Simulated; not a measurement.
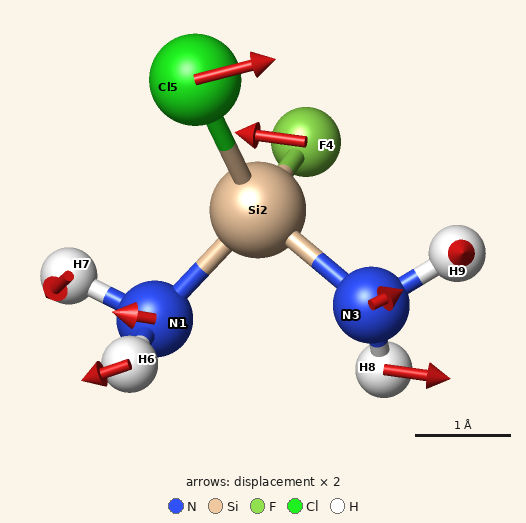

A relaxation of SiN$_{2}$H$_{4}$ClF (coarse preliminary run). The starting structure is drawn; red arrows show the displacements, 2 times their true length. The two geometries are superimposed by the best rigid fit.

Style: ball-and-stick. Shown face on.

The start comes from a force field.

Level of theory: RKS PBE-D4/def2-SVP.

Input
```yaml
crystal:
  periodic: [false, false, false]
  atoms:
    - {symbol: N, position_ang: [-1.087700, 0.297500, -0.692300]}
    - {symbol: Si, position_ang: [0.442100, 0.012700, -0.271500]}
    - {symbol: N, position_ang: [0.137400, -0.495000, 1.283400]}
    - {symbol: F, position_ang: [1.067200, -1.197500, -1.122100]}
    - {symbol: Cl, position_ang: [1.618100, 1.648700, -0.397300]}
    - {symbol: H, position_ang: [-1.468800, 1.072600, -0.064900]}
    - {symbol: H, position_ang: [-1.097500, 0.775300, -1.618900]}
    - {symbol: H, position_ang: [-0.524300, -1.179400, 1.221300]}
    - {symbol: H, position_ang: [1.001800, -0.981200, 1.645200]}
basis:
  gaussian: {orbitals: def2-SVP}
hamiltonian: {xc: pbe, dispersion: d4}
relax: {f_tol: 0.03, max_steps: 200}
```

**What happened in the run?**

After 8 accepted moves (9 points after the start) the energy has fallen by 25.1 kcal/mol. Largest force component: 4.5 eV/Å at the start, 0.013 eV/Å at the end. The line search rejected the trial step at point 7 of the run, counted from 0. Cl5 moves most after the best rigid fit: 0.45 Å. Largest moves by element: Cl 0.45 Å, F 0.39 Å, H 0.38 Å, N 0.24 Å, Si 0.04 Å. Some distances before and after: N1–Si2 1.612 → 1.714 Å, N3–H8 0.954 → 1.022 Å, Si2–Cl5 2.019 → 2.084 Å, N1–H6 1.068 → 1.022 Å. Among the angles between lasting bonds that change: Si2–N3–H8 106.6° → 120.0°, Si2–N3–H9 108.1° → 120.5°, N1–Si2–N3 97.1° → 109.0°.

A run of the calculation behind this (9 atoms in its input) needed 8.5 s of wall time on 4 threads of Intel Xeon Platinum 8581C. Command: `dft run in.yaml --threads 4 --pin off --events-out ev --progress --plain --max-ram 10444MiB`. The host was shared, and the program was a development build.
